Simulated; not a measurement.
# Mg2ZnSe2S: a trial structure relaxed, part 2 of 3

Aim: relax a trial structure of Mg2ZnSe2S and see where it ends.

DFT PBE, scalar-relativistic, plane waves, PAW. The steps go on from the part before.

## Step 3: A loose first relaxation

input.yaml, as its differences from that of step 2:

```diff
@@ -25 +25,6 @@
   eigenvalues: true
+relax:
+  adjacent_minimum: "off"
+  f_tol: 0.04
+  max_steps: 70
+  cell: { stress_tol: 0.4 }
```

Started as:

```
> dft run input.yaml --threads 1 --pin off --max-ram 2560MiB --backend cpu --events-out ev --progress --plain --runs-dir out
```

Log:

```text
Warning: RAYON_NUM_THREADS=1 ignored (pool sized by the plan → 1); use --threads N
Engine: dft, x86_64-unknown-linux-gnu
Pseudopotentials: kind: paw
Pseudopotential: Mg, paw, valence charge 10, recommended cutoff 420 eV (normal), Mg.paw
Pseudopotential: Zn, paw, valence charge 12, recommended cutoff 420 eV (normal), Zn.paw
Pseudopotential: Se, paw, valence charge 16, recommended cutoff 420 eV (normal), Se.paw
Pseudopotential: S, paw, valence charge 6, recommended cutoff 420 eV (normal), S.paw
Functional definition: PBE
  parameter kappa = 0.804
  parameter beta = 0.06672455060314922
  exchange = pbe_x(kappa = kappa, mu = beta*pi^2/3)
  correlation = pbe_c(beta = beta)
Crystal: 6 atoms, lattice volume = 154.302 Å³
Basis set: ecut = 420 eV, 3041 PW (Γ), exchange–correlation on 72×72×90 points (8 copies of the dense FFT grid, shifted against one another)
Bands: 42, of which v1, the nominal top of the filled ones, is band 35 counted from 1 (34 counted from 0)
Symmetry: 8 space group operations
Space group: P4mm (ITA 99), of the structure as read, at distance tolerance 5.4e-5 Å
k-points: 18 of 64 (time reversal used)
Non-local potential: Mg, projectors of the file, l = 0: 3, l = 1: 2, l = 2: 1
Non-local potential: Zn, projectors of the file, l = 0: 2, l = 1: 2, l = 2: 3, l = 3: 1
Non-local potential: Se, projectors of the file, l = 0: 2, l = 1: 2, l = 2: 3, l = 3: 1
Non-local potential: S, projectors of the file, l = 0: 2, l = 1: 2, l = 2: 2
PAW form: soft (Blöchl's): semilocal exchange-correlation on the pseudo side does not see the compensation charge
PAW one-centre angular grid: Mg, 110 points (default); XC on 64 Gauss nodes
PAW one-centre angular grid: Zn, 590 points (default); XC on 64 Gauss nodes
PAW one-centre angular grid: Se, 590 points (default); XC on 64 Gauss nodes
PAW one-centre angular grid: S, 110 points (default); XC on 64 Gauss nodes
Initial density: superposition of atomic densities (neutral atoms: chi_scale 0, normalization atom), corrected by the library's trained network
Initial wavefunctions: pseudopotential atomic-orbital guess
Functional: x = pbe(κ = 0.804, μ = 0.2195149727645171), c = pbe(β = 0.06672455060314922)
SCF iter   1: F=—  HF=-18999.076686 eV  |F-HF|=—  |Δ(HF+E_count)|=         —  Δρ=1.67e-2  dr2=1.80e0  ethr=1.77e-3  ⟨swp⟩=7.3  Hψ=3192  notcnv=0
preconditioner: auto → LDOS  [metal: Δε(μ)=0.051 eV  Ē_g=8.918 eV  σ=0.100 eV  W_gap=0.27  n_scr=36 (ndim 8)  ℏωp=17.4 eV  f_vac=0.149  D(μ)=5.04/eV (n_scr^D=36)  β→1.0]
SCF iter   2: F=—  HF=-18998.989013 eV  |F-HF|=—  |Δ(HF+E_count)|=   8.77e-2  Δρ=1.52e-2  dr2=1.11e0  ethr=1.77e-3  ⟨swp⟩=3.0  Hψ=1245  notcnv=0  defer=30
SCF iter   3: F=—  HF=-18998.795579 eV  |F-HF|=—  |Δ(HF+E_count)|=   1.93e-1  Δρ=3.64e-3  dr2=3.99e-2  ethr=1.59e-3  ⟨swp⟩=2.6  Hψ=1052  notcnv=0  defer=28
SCF iter   4: F=—  HF=-18998.793431 eV  |F-HF|=—  |Δ(HF+E_count)|=   2.15e-3  Δρ=2.50e-3  dr2=1.98e-2  ethr=5.69e-5  ⟨swp⟩=2.0  Hψ=921  notcnv=0  defer=28
SCF iter   5: F=—  HF=-18998.791120 eV  |F-HF|=—  |Δ(HF+E_count)|=   2.31e-3  Δρ=1.50e-3  dr2=7.31e-3  ethr=2.84e-5  ⟨swp⟩=2.0  Hψ=876  notcnv=0  defer=28
SCF iter   6: F=—  HF=-18998.789924 eV  |F-HF|=—  |Δ(HF+E_count)|=   1.20e-3  Δρ=5.29e-4  dr2=1.59e-3  ethr=1.04e-5  ⟨swp⟩=2.0  Hψ=903  notcnv=0  defer=28
SCF iter   7: F=—  HF=-18998.789711 eV  |F-HF|=—  |Δ(HF+E_count)|=   2.13e-4  Δρ=1.54e-4  dr2=1.10e-4  ethr=2.27e-6  ⟨swp⟩=1.9  Hψ=781  notcnv=0  defer=28
SCF iter   8: F=—  HF=-18998.789704 eV  |F-HF|=—  |Δ(HF+E_count)|=   7.22e-6  Δρ=5.62e-5  dr2=8.64e-6  ethr=1.56e-7  ⟨swp⟩=2.0  Hψ=843  notcnv=0  defer=28
SCF iter   9: F=—  HF=-18998.789807 eV  |F-HF|=—  |Δ(HF+E_count)|=   1.04e-4  Δρ=1.72e-5  dr2=5.98e-7  ethr=1.23e-8  ⟨swp⟩=2.0  Hψ=1007  notcnv=0  defer=28
SCF iter  10: F=-18998.789808 eV  HF=-18998.789808 eV  |F-HF|=1.11e-8  |Δ(HF+E_count)|=   1.50e-7  Δρ=4.86e-6  dr2=5.32e-8  ethr=1.43e-10  ⟨swp⟩=11.2  Hψ=3629  notcnv=0
SCF 1 converged in 10 iterations: F = -18998.789808 eV  dr2 = 5.32e-8
relax step   1: F+E_penalty+E_count = -18998.78980755 eV  Δ(F+E_penalty+E_count) = +0.000e0 eV  max|allowed force component| = 1.589e1 eV/Å  Δτ_max = 0.0000 Å  P = +14.118 GPa  Ω = 154.302 Å³  (10 SCF iters, dr2 threshold 1.00e-7 eV, accepted)
Crystal: 6 atoms, lattice volume = 162.575 Å³
Basis set: ecut = 420 eV, 3187 PW (Γ), exchange–correlation on 72×72×90 points (8 copies of the dense FFT grid, shifted against one another)
Initial density: handed on by an earlier stage of this run
Initial wavefunctions: those handed on with the density
iter 1 solved again at ethr=1.80e-4 eV; its pass at ethr=3.10e-3 eV (dr2=1.26e-1 eV) is discarded
SCF iter   1: F=—  HF=-19001.985987 eV  |F-HF|=—  |Δ(HF+E_count)|=         —  Δρ=7.85e-3  dr2=1.22e-1  ethr=1.80e-4  ⟨swp⟩=1.1  Hψ=4031  notcnv=0
preconditioner: auto → LDOS  [metal: Δε(μ)=0.022 eV  Ē_g=8.632 eV  σ=0.100 eV  W_gap=0.13  n_scr=36 (ndim 8)  ℏωp=17.0 eV  f_vac=0.165  D(μ)=7.95/eV (n_scr^D=66)  β→1.0]
SCF iter   2: F=—  HF=-19001.977044 eV  |F-HF|=—  |Δ(HF+E_count)|=   8.94e-3  Δρ=4.28e-3  dr2=3.78e-2  ethr=1.74e-4  ⟨swp⟩=2.9  Hψ=1328  notcnv=0
SCF iter   3: F=—  HF=-19001.966274 eV  |F-HF|=—  |Δ(HF+E_count)|=   1.08e-2  Δρ=2.38e-3  dr2=9.61e-3  ethr=5.40e-5  ⟨swp⟩=2.1  Hψ=1255  notcnv=0  defer=9
SCF iter   4: F=—  HF=-19001.963617 eV  |F-HF|=—  |Δ(HF+E_count)|=   2.66e-3  Δρ=8.67e-4  dr2=1.76e-3  ethr=1.37e-5  ⟨swp⟩=2.1  Hψ=942  notcnv=0  defer=11
SCF iter   5: F=—  HF=-19001.963244 eV  |F-HF|=—  |Δ(HF+E_count)|=   3.73e-4  Δρ=2.90e-4  dr2=4.94e-4  ethr=2.52e-6  ⟨swp⟩=2.0  Hψ=1015  notcnv=0  defer=1
SCF iter   6: F=—  HF=-19001.963281 eV  |F-HF|=—  |Δ(HF+E_count)|=   3.65e-5  Δρ=1.46e-4  dr2=1.23e-4  ethr=7.06e-7  ⟨swp⟩=2.0  Hψ=1084  notcnv=0  defer=1
SCF iter   7: F=—  HF=-19001.963264 eV  |F-HF|=—  |Δ(HF+E_count)|=   1.68e-5  Δρ=1.10e-4  dr2=6.82e-5  ethr=1.76e-7  ⟨swp⟩=2.0  Hψ=908  notcnv=0  defer=1
SCF iter   8: F=—  HF=-19001.963255 eV  |F-HF|=—  |Δ(HF+E_count)|=   9.22e-6  Δρ=4.21e-5  dr2=7.95e-6  ethr=9.74e-8  ⟨swp⟩=1.4  Hψ=738  notcnv=0  defer=2
SCF iter   9: F=-19001.963254 eV  HF=-19001.963254 eV  |F-HF|=3.31e-7  |Δ(HF+E_count)|=   2.72e-7  Δρ=1.24e-5  dr2=4.61e-7  ethr=8.57e-10  ⟨swp⟩=7.7  Hψ=3883  notcnv=0
SCF 2 converged in 9 iterations: F = -19001.963254 eV  dr2 = 4.61e-7
relax step   2: F+E_penalty+E_count = -19001.96325416 eV  Δ(F+E_penalty+E_count) = -3.173e0 eV  max|allowed force component| = 7.049e0 eV/Å  Δτ_max = 0.1234 Å  P = +8.455 GPa  Ω = 162.575 Å³  energy of the carried Pulay correction = -8.141e-4 eV  (9 SCF iters, dr2 threshold 6.00e-7 eV, accepted)
Crystal: 6 atoms, lattice volume = 170.635 Å³
Basis set: ecut = 420 eV, 3347 PW (Γ), exchange–correlation on 72×72×90 points (8 copies of the dense FFT grid, shifted against one another)
iter 1 solved again at ethr=1.98e-4 eV; its pass at ethr=3.10e-3 eV (dr2=1.39e-1 eV) is discarded
SCF iter   1: F=—  HF=-19003.590808 eV  |F-HF|=—  |Δ(HF+E_count)|=         —  Δρ=8.09e-3  dr2=1.37e-1  ethr=1.98e-4  ⟨swp⟩=2.0  Hψ=4161  notcnv=0
preconditioner: auto → LDOS  [metal: Δε(μ)=0.044 eV  Ē_g=8.461 eV  σ=0.100 eV  W_gap=0.24  n_scr=36 (ndim 8)  ℏωp=16.6 eV  f_vac=0.188  D(μ)=6.80/eV (n_scr^D=48)  β→1.0]
SCF iter   2: F=—  HF=-19003.579893 eV  |F-HF|=—  |Δ(HF+E_count)|=   1.09e-2  Δρ=4.68e-3  dr2=6.08e-2  ethr=1.95e-4  ⟨swp⟩=3.0  Hψ=1544  notcnv=0
SCF iter   3: F=—  HF=-19003.562373 eV  |F-HF|=—  |Δ(HF+E_count)|=   1.75e-2  Δρ=1.08e-3  dr2=6.67e-3  ethr=8.68e-5  ⟨swp⟩=2.1  Hψ=1142  notcnv=0
SCF iter   4: F=—  HF=-19003.561958 eV  |F-HF|=—  |Δ(HF+E_count)|=   4.15e-4  Δρ=5.87e-4  dr2=1.76e-3  ethr=9.52e-6  ⟨swp⟩=1.2  Hψ=766  notcnv=0
SCF iter   5: F=—  HF=-19003.562018 eV  |F-HF|=—  |Δ(HF+E_count)|=   6.05e-5  Δρ=7.45e-4  dr2=6.90e-4  ethr=2.52e-6  ⟨swp⟩=2.0  Hψ=1084  notcnv=0
SCF iter   6: F=—  HF=-19003.561682 eV  |F-HF|=—  |Δ(HF+E_count)|=   3.37e-4  Δρ=1.53e-4  dr2=6.53e-5  ethr=9.85e-7  ⟨swp⟩=3.0  Hψ=1107  notcnv=0
SCF iter   7: F=—  HF=-19003.561748 eV  |F-HF|=—  |Δ(HF+E_count)|=   6.59e-5  Δρ=4.34e-5  dr2=2.90e-6  ethr=9.33e-8  ⟨swp⟩=2.1  Hψ=1075  notcnv=0
SCF iter   8: F=-19003.561748 eV  HF=-19003.561748 eV  |F-HF|=2.86e-8  |Δ(HF+E_count)|=   2.80e-7  Δρ=9.55e-6  dr2=1.87e-7  ethr=8.57e-10  ⟨swp⟩=8.6  Hψ=3839  notcnv=0
SCF 3 converged in 8 iterations: F = -19003.561748 eV  dr2 = 1.87e-7
relax step   3: F+E_penalty+E_count = -19003.56174782 eV  Δ(F+E_penalty+E_count) = -1.598e0 eV  max|allowed force component| = 3.145e0 eV/Å  Δτ_max = 0.1125 Å  P = +5.192 GPa  Ω = 170.635 Å³  energy of the carried Pulay correction = -1.567e-3 eV  (8 SCF iters, dr2 threshold 6.00e-7 eV, accepted)
[... from here on, the SCF cycles and remarks between the steps are left out ...]
relax step   4: F+E_penalty+E_count = -19004.71369795 eV  Δ(F+E_penalty+E_count) = -1.152e0 eV  max|allowed force component| = 1.348e0 eV/Å  Δτ_max = 0.1530 Å  P = +3.073 GPa  Ω = 178.412 Å³  energy of the carried Pulay correction = -2.260e-3 eV  (8 SCF iters, dr2 threshold 6.00e-7 eV, accepted)
relax step   5: F+E_penalty+E_count = -19005.78018121 eV  Δ(F+E_penalty+E_count) = -1.066e0 eV  max|allowed force component| = 1.510e0 eV/Å  Δτ_max = 0.1952 Å  P = +2.643 GPa  Ω = 184.139 Å³  energy of the carried Pulay correction = -2.750e-3 eV  (10 SCF iters, dr2 threshold 6.00e-7 eV, accepted)
relax step   6: F+E_penalty+E_count = -19006.51333525 eV  Δ(F+E_penalty+E_count) = -7.332e-1 eV  max|allowed force component| = 1.009e0 eV/Å  Δτ_max = 0.1953 Å  P = +2.354 GPa  Ω = 188.767 Å³  energy of the carried Pulay correction = -3.134e-3 eV  (10 SCF iters, dr2 threshold 6.00e-7 eV, accepted)
relax step   7: F+E_penalty+E_count = -19006.81385654 eV  Δ(F+E_penalty+E_count) = -3.005e-1 eV  max|allowed force component| = 3.791e-1 eV/Å  Δτ_max = 0.1948 Å  P = +1.533 GPa  Ω = 195.502 Å³  energy of the carried Pulay correction = -3.675e-3 eV  (9 SCF iters, dr2 threshold 6.00e-7 eV, accepted)
relax step   8: F+E_penalty+E_count = -19006.92400959 eV  Δ(F+E_penalty+E_count) = -1.102e-1 eV  max|allowed force component| = 4.082e-1 eV/Å  Δτ_max = 0.1492 Å  P = +0.305 GPa  Ω = 203.748 Å³  energy of the carried Pulay correction = -4.310e-3 eV  (9 SCF iters, dr2 threshold 6.00e-7 eV, accepted)
relax step   9: F+E_penalty+E_count = -19006.94428375 eV  Δ(F+E_penalty+E_count) = -2.027e-2 eV  max|allowed force component| = 2.752e-1 eV/Å  Δτ_max = 0.1203 Å  P = -0.478 GPa  Ω = 208.689 Å³  energy of the carried Pulay correction = -4.677e-3 eV  (8 SCF iters, dr2 threshold 6.00e-7 eV, accepted)
relax step  10: F+E_penalty+E_count = -19006.95920925 eV  Δ(F+E_penalty+E_count) = -1.493e-2 eV  max|allowed force component| = 3.570e-2 eV/Å  Δτ_max = 0.0369 Å  P = -0.094 GPa  Ω = 206.493 Å³  energy of the carried Pulay correction = -4.515e-3 eV  (8 SCF iters, dr2 threshold 6.00e-7 eV, accepted)
relax step  11: F+E_penalty+E_count = -19007.06187570 eV  Δ(F+E_penalty+E_count) = -1.027e-1 eV  max|allowed force component| = 4.008e-2 eV/Å  Δτ_max = 0.0000 Å  P = +0.620 GPa  Ω = 206.493 Å³  stress off target by 1.69e0 GPa  SCF on the basis re-selected at this cell (its energy is not comparable with the rows above)  (9 SCF iters)
relax step  12: F+E_penalty+E_count = -19007.09356217 eV  Δ(F+E_penalty+E_count) = -3.169e-2 eV  max|allowed force component| = 4.185e-2 eV/Å  Δτ_max = 0.0158 Å  P = +0.017 GPa  Ω = 212.854 Å³  energy of the carried Pulay correction = -3.474e-4 eV  (7 SCF iters, dr2 threshold 6.00e-7 eV, accepted)
relax step  13: F+E_penalty+E_count = -19007.09380716 eV  Δ(F+E_penalty+E_count) = -2.450e-4 eV  max|allowed force component| = 1.078e-2 eV/Å  Δτ_max = 0.0050 Å  P = +0.003 GPa  Ω = 212.719 Å³  energy of the carried Pulay correction = -3.395e-4 eV  (7 SCF iters, dr2 threshold 1.09e-7 eV, accepted)
Basis set: ecut = 420 eV, 4207 PW (Γ), exchange–correlation on 72×72×120 points (8 copies of the dense FFT grid, shifted against one another)
iter 1 solved again at ethr=1.63e-6 eV; its pass at ethr=3.10e-3 eV (dr2=1.14e-3 eV) is discarded
SCF iter   1: F=—  HF=-19007.078929 eV  |F-HF|=—  |Δ(HF+E_count)|=         —  Δρ=3.80e-4  dr2=3.26e-5  ethr=1.63e-6  ⟨swp⟩=2.7  Hψ=4568  notcnv=0
preconditioner: auto → LDOS  [metal: Δε(μ)=0.058 eV  Ē_g=8.551 eV  σ=0.100 eV  W_gap=0.30  n_scr=36 (ndim 8)  ℏωp=14.8 eV  f_vac=0.316  D(μ)=3.56/eV (n_scr^D=16)  β→1.0]
SCF iter   2: F=—  HF=-19007.094072 eV  |F-HF|=—  |Δ(HF+E_count)|=   1.51e-2  Δρ=5.64e-5  dr2=2.11e-5  ethr=4.65e-8  ⟨swp⟩=3.7  Hψ=1422  notcnv=0
SCF iter   3: F=—  HF=-19007.093783 eV  |F-HF|=—  |Δ(HF+E_count)|=   2.89e-4  Δρ=5.17e-5  dr2=4.99e-6  ethr=3.01e-8  ⟨swp⟩=2.2  Hψ=1012  notcnv=0
SCF iter   4: F=—  HF=-19007.093756 eV  |F-HF|=—  |Δ(HF+E_count)|=   2.77e-5  Δρ=3.87e-5  dr2=2.80e-6  ethr=7.12e-9  ⟨swp⟩=2.0  Hψ=959  notcnv=0
SCF iter   5: F=—  HF=-19007.094078 eV  |F-HF|=—  |Δ(HF+E_count)|=   3.22e-4  Δρ=8.30e-6  dr2=1.73e-7  ethr=4.00e-9  ⟨swp⟩=2.8  Hψ=1060  notcnv=0
SCF iter   6: F=—  HF=-19007.094093 eV  |F-HF|=—  |Δ(HF+E_count)|=   1.56e-5  Δρ=3.19e-6  dr2=5.93e-8  ethr=2.47e-10  ⟨swp⟩=2.0  Hψ=1349  notcnv=0
SCF iter   7: F=—  HF=-19007.094093 eV  |F-HF|=—  |Δ(HF+E_count)|=   2.27e-7  Δρ=1.36e-6  dr2=1.31e-8  ethr=8.47e-11  ⟨swp⟩=2.0  Hψ=1351  notcnv=0
SCF iter   8: F=-19007.094093 eV  HF=-19007.094093 eV  |F-HF|=4.00e-11  |Δ(HF+E_count)|=   4.25e-9  Δρ=4.83e-7  dr2=1.17e-9  ethr=5.49e-12  ⟨swp⟩=7.3  Hψ=3011  notcnv=0
SCF 14 converged in 8 iterations: F = -19007.094093 eV  dr2 = 1.17e-9
relax step  14: F+E_penalty+E_count = -19007.09409332 eV  Δ(F+E_penalty+E_count) = -2.862e-4 eV  max|allowed force component| = 1.082e-2 eV/Å  Δτ_max = 0.0000 Å  P = +0.000 GPa  Ω = 212.719 Å³  stress off target by 3.18e-3 GPa  SCF on the basis re-selected at this cell (its energy is not comparable with the rows above)  (8 SCF iters)
basis re-selected at this cell: Δ(F+E_penalty+E_count) = -2.862e-4 eV, ΔP = -0.002 GPa vs the last step (what re-selecting the basis moved, of the pressure what is left beyond the Pulay correction that the steps carried, after the strain that the cell walked since its last selection, with what the two solves' SCF thresholds leave and, on support functions, any second-order correction that the steps lacked; it is no measure of the basis error at this ecutwfc). The dense FFT grid was sized anew with the basis: this SCF ran on 36×36×60 points, the steps before it on 36×36×54, so part of this shift can come from that change (see relax.cell in the input reference). This SCF's stress stands 3.18e-3 GPa from its target on what of the cell is left free (relax.cell.stress_tol is 4.00e-1 GPa) and its largest allowed force component is 1.08e-2 eV/Å (relax.f_tol is 4.00e-2 eV/Å): within both
SCF converged after 8 iterations
Free energy (F): -19007.094093 eV
Harris-Foulkes:  -19007.094093 eV  (|F-HF|=4.00e-11)
Internal energy: -19007.076288 eV  (E = F + TS)
E sigma→0 (E₀):  -19007.085190 eV
Entropy (-TS):   -0.017806 eV (-2.968 meV/atom)
Fermi energy:    3.007694 eV
--- Per-component energies (eV) ---
  E_band       = -1761.536314
  E_kinetic    = 620.987843
  E_local      = -14629.877524  (includes V_loc(G=0)·N_el)
  E_nonlocal   = -357.058537
  E_hartree    = 6515.426200
  E_xc         = -497.158320
  E_vxc        = -405.459012  (∫ρ·V_xc dr)
  E_paw        = -6835.460612  (= ΣΔE_a)
  E_vpaw       = -20.978884  (= ΣTr[D̂ρ^β])
  E_aug_tail   = -0.001581  (compensation charges beyond the density's cutoff)
  E_ewald      = -3823.933757
  E_smearing   = -0.017806  (= −TS)
  E_closure    = 0.000000  (closes the sum)
  Σ components = -19007.094093   (vs F -19007.094093, Δ=0.00e0)
--- Forces (eV/Å), atoms counted from 1 ---
  atom   1  Mg     0.00000000     0.00000000    -0.00751645
  atom   2  Mg     0.00000000    -0.00000000     0.01082074
  atom   3  Zn    -0.00000000    -0.00000000    -0.00260933
  atom   4  Se     0.00000000     0.00000000     0.00042169
  atom   5  Se     0.00000000     0.00000000     0.00042169
  atom   6  S     -0.00000000    -0.00000000    -0.00153550
  max |Σ_I F_I| component: 2.83e-6 eV/Å
--- Stress (GPa, compression-positive) ---
        0.001678      -0.000000      -0.000000
       -0.000000       0.001678       0.000000
       -0.000000       0.000000      -0.003181
  P = ⅓ Tr σ = 0.0001 GPa (0.001 kbar)
--- Band table (eV; the first three rows and the last of 18) ---
  k-point 0: bands = ["-73.3845", "-73.3819", "-44.6826", "-44.6817", "-44.6580", "-44.6560", "-44.6362", "-44.6362", "-44.5455", "-44.5455", "-44.5433", "-44.5426", "-40.1535", "-40.1413", "-40.1413", "-40.1381", "-40.1381", "-40.1233", "-11.7221", "-9.1731", "-6.8719", "-4.0839", "-4.0627", "-4.0538", "-4.0253", "-4.0253", "-3.0088", "-3.0088", "-1.3803", "-0.8322", "0.7147", "0.7147", "1.4121", "2.3796", "2.9899", "3.8495", "5.9529", "5.9529", "6.3199", "6.5754", "6.5754", "7.5256"]
  k-point 1: bands = ["-73.3845", "-73.3819", "-44.6826", "-44.6817", "-44.6580", "-44.6560", "-44.6362", "-44.6362", "-44.5455", "-44.5455", "-44.5433", "-44.5426", "-40.1535", "-40.1413", "-40.1413", "-40.1381", "-40.1381", "-40.1233", "-11.7220", "-9.1731", "-6.8716", "-4.0857", "-4.0627", "-4.0537", "-4.0255", "-4.0255", "-3.0083", "-3.0083", "-1.5636", "-0.4963", "0.7161", "0.7161", "1.4101", "2.0400", "2.9692", "3.9264", "5.6339", "5.6339", "6.8147", "7.2010", "7.2010", "7.5276"]
  k-point 2: bands = ["-73.3845", "-73.3819", "-44.6826", "-44.6817", "-44.6580", "-44.6560", "-44.6362", "-44.6362", "-44.5455", "-44.5455", "-44.5433", "-44.5426", "-40.1535", "-40.1413", "-40.1413", "-40.1381", "-40.1381", "-40.1233", "-11.7220", "-9.1731", "-6.8713", "-4.0875", "-4.0628", "-4.0537", "-4.0257", "-4.0257", "-3.0079", "-3.0079", "-1.6749", "-0.1873", "0.7176", "0.7176", "1.4082", "1.6851", "2.9602", "3.9760", "5.4605", "5.4605", "7.5296", "7.6055", "8.0043", "8.0043"]
  k-point 17: bands = ["-73.3845", "-73.3819", "-44.6821", "-44.6821", "-44.6570", "-44.6570", "-44.6363", "-44.6360", "-44.5457", "-44.5453", "-44.5429", "-44.5429", "-40.1535", "-40.1413", "-40.1413", "-40.1382", "-40.1382", "-40.1233", "-9.9506", "-9.9506", "-9.7285", "-4.0830", "-4.0587", "-4.0507", "-4.0281", "-4.0281", "-2.9130", "-0.3846", "0.4470", "0.4470", "1.0801", "1.8582", "1.9215", "1.9215", "2.2568", "2.7304", "3.2022", "4.7051", "4.7979", "4.7979", "6.3844", "6.3844"]
--- Relaxed structure (12 steps of the walk, 12 accepted, 2 SCFs on fresh bases) ---
  F+E_penalty+E_count = -19007.09409332 eV   max|allowed force component| = 1.082e-2 eV/Å   (the final SCF, on the basis selected at the relaxed cell)
  cell:  # Å, volume = 212.7192 Å³
    - [5.065706825970068, 4.4118401650988296e-35, 3.5294721320790637e-34]
    - [4.4118401650988296e-35, 5.065706825970068, 0.0]
    - [4.58766745292044e-34, 0.0, 8.289466022731974]
  atoms:
    - { symbol: Mg, position: [5.122909186967919e-34, 1.2868893973670072e-84, 0.8269675394102624] }
    - { symbol: Mg, position: [2.19734025127078e-33, 6.434446986835036e-86, 0.4856911533908836] }
    - { symbol: Zn, position: [-2.7794333588896058e-33, 4.037615484238985e-84, 0.1563916561550911] }
    - { symbol: Se, position: [0.5, 5.1769954853099526e-70, 0.6563661716423738] }
    - { symbol: Se, position: [-5.237205168828558e-34, 0.5, 0.6563661716423738] }
    - { symbol: S, position: [0.5, 0.5, 0.6564885877590153] }
```

Run time: 5.9 min. Hardware: 1 thread of Intel Xeon at 2.50GHz (Skylake/Cascade Lake), shared host; peak memory 0.52 GiB.

Relaxation path:

| step | energy from step 1 (eV/cell) | largest force component (eV/Å) | pressure (GPa) | volume (Å³) |
| --- | --- | --- | --- | --- |
| 1 | 0.0000 | 15.8936 | 14.12 | 154.30 |
| 2 | -3.1734 | 7.0493 | 8.45 | 162.58 |
| 3 | -4.7719 | 3.1448 | 5.19 | 170.63 |
| 4 | -5.9239 | 1.3477 | 3.07 | 178.41 |
| 5 | -6.9904 | 1.5100 | 2.64 | 184.14 |
| 6 | -7.7235 | 1.0092 | 2.35 | 188.77 |
| 7 | -8.0240 | 0.3791 | 1.53 | 195.50 |
| 8 | -8.1342 | 0.4082 | 0.30 | 203.75 |
| 9 | -8.1545 | 0.2752 | -0.48 | 208.69 |
| 10 | -8.1694 | 0.0357 | -0.09 | 206.49 |
| 11 | -8.2721 | 0.0401 | 0.62 | 206.49 |
| 12 | -8.3038 | 0.0418 | 0.02 | 212.85 |
| 13 | -8.3040 | 0.0108 | 0.00 | 212.72 |
| 14 | -8.3043 | 0.0108 | 0.00 | 212.72 |

Step 1 is the start. Steps 11, 14 each repeat the geometry before them on a plane-wave basis chosen anew, so the energy can jump there without any move.

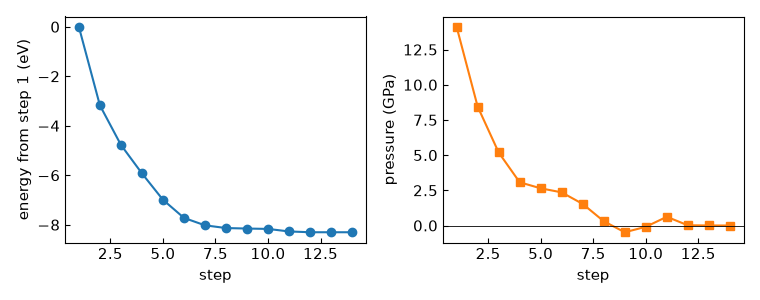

Energy and pressure along the relaxation.

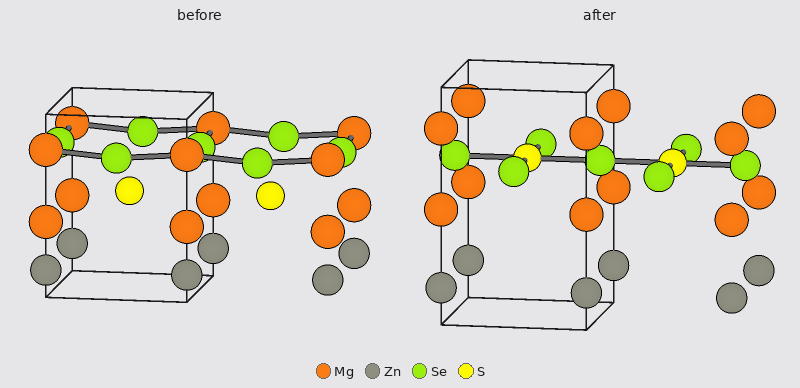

The structure before (left) and after (right) the relaxation, drawn at the same scale.

|  | before | after | change |
| --- | --- | --- | --- |
| a (Å) | 4.915 | 5.066 | +3.1 % |
| b (Å) | 4.915 | 5.066 | +3.1 % |
| c (Å) | 6.388 | 8.289 | +29.8 % |
| volume (Å³/atom) | 25.72 | 35.45 | +37.9 % |
| shortest distance (Å) | 1.682 | 2.533 | +50.6 % |
| space group (0.01 Å) | P4mm | P4/mmm | changed |

The run keeps the 8 symmetry operations of the start, so it could not have lowered the symmetry.

(Continued in part 3 of 3.)
